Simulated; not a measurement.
# BGeH$_{5}$S (SMILES S[BH][GeH3]): what the fields show

Input

```
crystal:
  periodic: [false, false, false]
  atoms:
    - {symbol: B, position_ang: [-0.860499, -0.638012, -0.264072]}
    - {symbol: Ge, position_ang: [-0.136870, -0.761135, 1.662112]}
    - {symbol: S, position_ang: [-2.566874, -0.377276, -0.674505]}
    - {symbol: H, position_ang: [-3.101571, -0.305972, 0.582618]}
    - {symbol: H, position_ang: [-0.139042, -0.739993, -1.236304]}
    - {symbol: H, position_ang: [0.552476, -2.129424, 1.925871]}
    - {symbol: H, position_ang: [0.926718, 0.337380, 1.943162]}
    - {symbol: H, position_ang: [-1.277196, -0.595514, 2.709763]}
basis:
  gaussian:
    orbitals: def2-TZVPD
hamiltonian:
  xc: pbe0
output:
  forces: true
  orbitals: {seedname: orbitals}
```

Run with:

```sh
dft run input.yaml --threads 2 --pin off --max-ram 4350MiB --events-out events.jsonl --progress --plain --runs-dir runs
```

Geometry: PBE-D3(BJ)/def2-SVP.

All numbers below come from an electronic-structure code, isolated molecule in a Gaussian basis; Kohn-Sham density functional theory, functional PBE0.

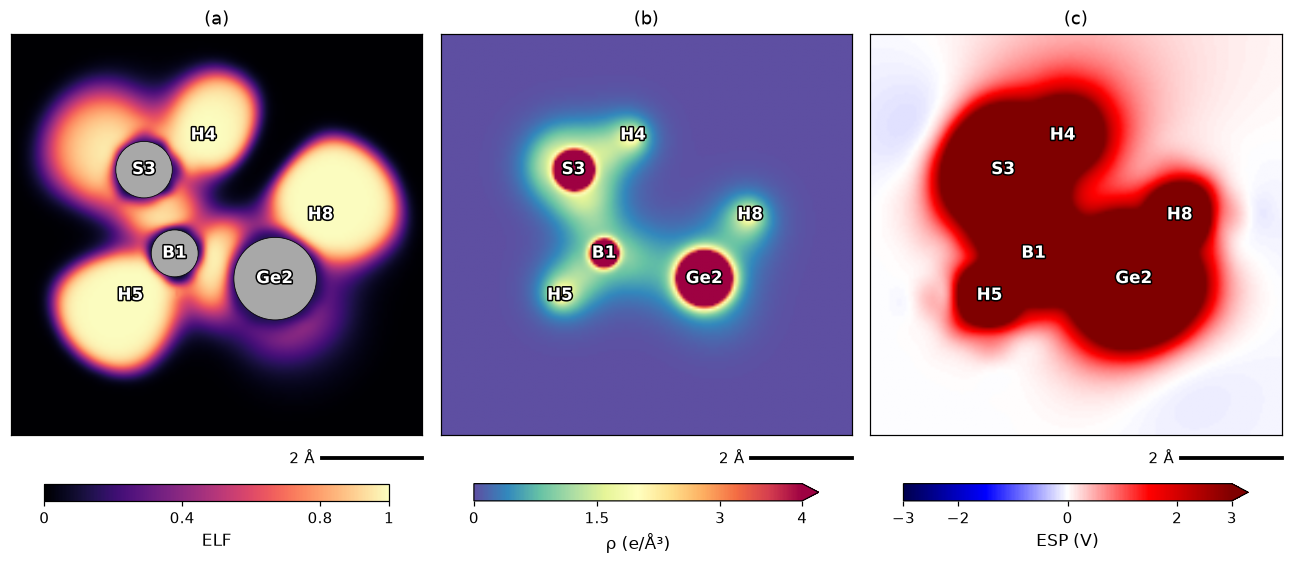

Figure 1. (a) electron localisation function; (b) electron density; (c) molecular electrostatic potential on the plane of atoms Ge2, B1 and S3. Grey discs cover the atomic cores in the ELF map.

### What does the map show?

The plane passes through B, Ge, S and H nuclei.
B–S (1.77 Å): ρ at the midpoint is about 1.3 e/Å³; the ELF peaks at about 0.95 between the atoms, as expected for a covalent bond.
Ge–B (2.06 Å): ρ at the midpoint is about 0.76 e/Å³; the ELF peaks at about 0.95 between the atoms; localised, covalent bonding.
B–H (1.21 Å): ρ is about 1.2 e/Å³ halfway; the ELF climbs to about 1 towards the hydrogen, as it does in any bond to H (a covalent bond by its length).
S–H (1.37 Å): ρ at the midpoint is about 1.5 e/Å³; the ELF climbs to about 1 towards the hydrogen (a covalent bond by its length).
Ge–H (1.56 Å): ρ at the midpoint is about 1 e/Å³; the ELF climbs to about 1 towards the hydrogen.
The ELF also peaks beside S3, away from the bonds: lone-pair regions.
The potential has no marked negative region in this plane.

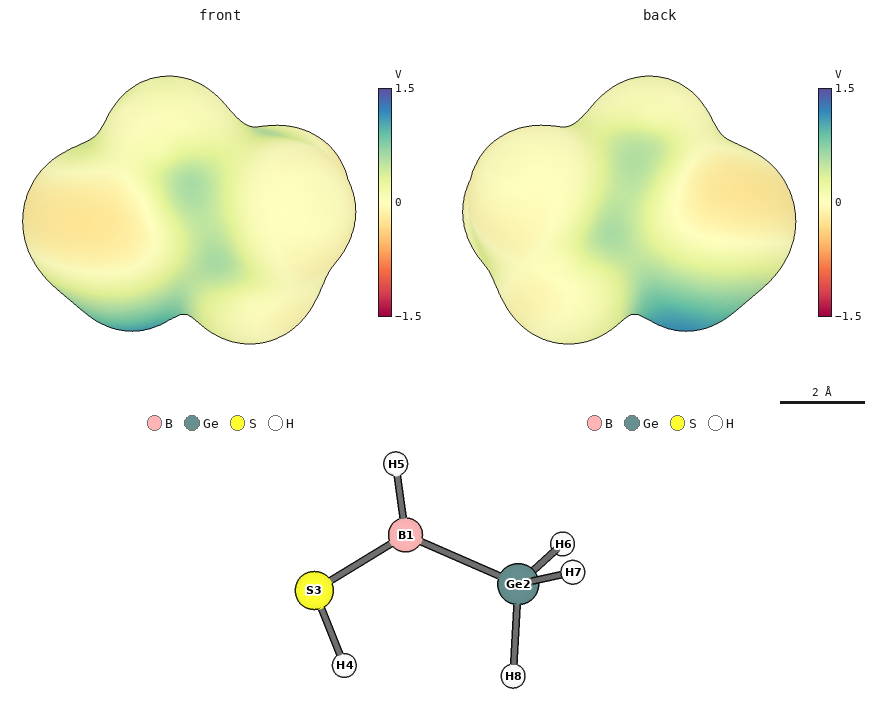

Figure 2. The electrostatic potential painted on the density surface at 0.001 e/bohr³, seen from the front and from behind; the colour scale runs from red (negative) to blue (positive). The bare structure is drawn below in the same view.

### Where is the surface potential most negative and most positive?

The most negative region (about −0.2 V) lies over S3, the most positive (about +1.1 V, or +25 kcal/mol for a unit charge) over H4.

### What dipole moment does the calculation give?

Its dipole moment is 0.59 D.

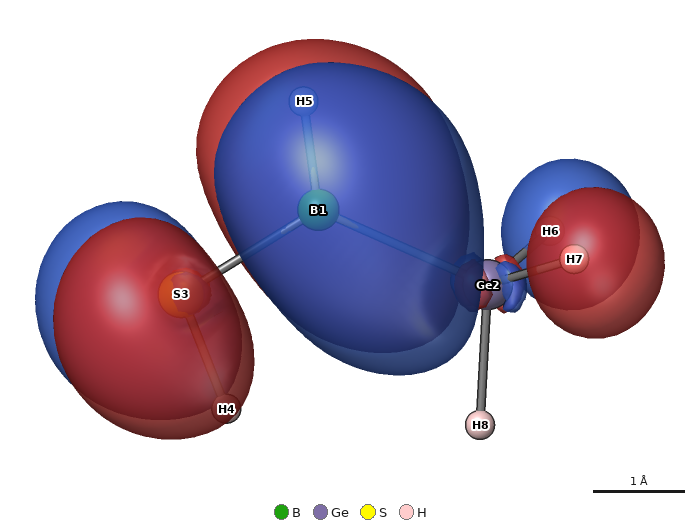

Figure 3. The LUMO at ±0.06 Å⁻³ᐟ² (red and blue are the two phases), seen across its widest extent.

### Describe this orbital and give its energy.

It lies mainly on B1 (about 50 %), S3 (about 25 %) and Ge2 (about 15 %). Its energy is −1.83 eV.

Timing: the run behind this (8 atoms in its input) took 4.2 s on 2 threads of Intel Xeon 6975P-C (Granite Rapids). The host was shared, and the program was a development build.
